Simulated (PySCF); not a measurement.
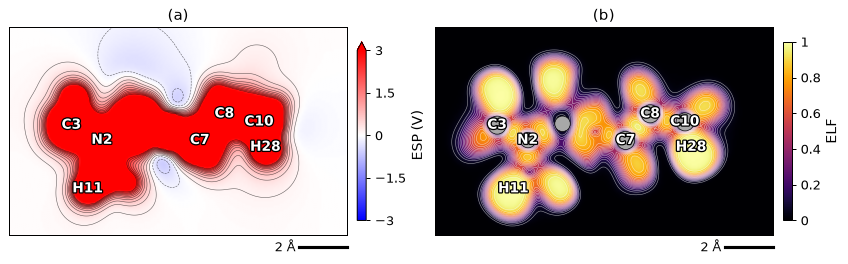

Figure 1: C7H18N2Si (SMILES CN(C)[SiH2]N(C)CC1CC1). (a) molecular electrostatic potential; (b) ELF on the plane of atoms C7, C8 and C10. Grey discs cover the atomic cores in the ELF map.

Geometry: PBE0-D3(BJ)/def2-SVP.

These are results of PBE0/pcSseg-1, SCF density, gas phase, non-relativistic (PySCF), not measurements.

```xyz
28

C     2.9773    0.3077    1.0010
N     2.6086    0.1043   -0.3763
C     3.6922   -0.2951   -1.2333
Si    1.0596    0.6176   -0.9591
N    -0.1700   -0.0137    0.0877
C    -0.2051   -1.4243    0.3909
C    -1.3252    0.7508    0.4949
C    -2.6047    0.4213   -0.2407
C    -3.5178   -0.6620    0.2554
C    -3.9268    0.7756    0.3710
H     3.7117    1.1284    1.1301
H     3.4270   -0.6053    1.4351
H     2.0855    0.5511    1.5987
H     3.3296   -0.4726   -2.2566
H     4.4955    0.4672   -1.2907
H     4.1604   -1.2328   -0.8762
H     1.0382    0.1324   -2.3784
H     0.8039    2.0961   -0.9537
H    -0.4332   -1.5917    1.4606
H    -0.9580   -1.9811   -0.1976
H     0.7813   -1.8703    0.1907
H    -1.0983    1.8209    0.3544
H    -1.5011    0.6103    1.5818
H    -2.5280    0.5289   -1.3289
H    -4.0263   -1.2938   -0.4778
H    -3.2330   -1.1851    1.1733
H    -4.7188    1.1489   -0.2829
H    -3.9195    1.2313    1.3662
```

Question: Read the bonding off the picture.

Answer: The section cuts through N, C and H sites.
C–N (1.44 Å): the ELF peaks at about 0.90 between the atoms (a covalent bond).
C–C (1.51 Å): the ELF peaks at about 0.95 between the atoms, as expected for a covalent bond.
C–H (1.09 Å): the ELF climbs to about 1 towards the hydrogen, as it does in any bond to H; an ordinary covalent bond to hydrogen.
Outside the dense part of the molecule the potential is most negative (−0.6 V) near N5, which lies off the plane.

Timing: the PBE0/pcSseg-1 NMR shielding run behind this (28 atoms in its input) took 95 s of wall time on one thread of Arm Neoverse V1, with a peak memory of 1.3 GiB. The host was shared, so the time is rough.
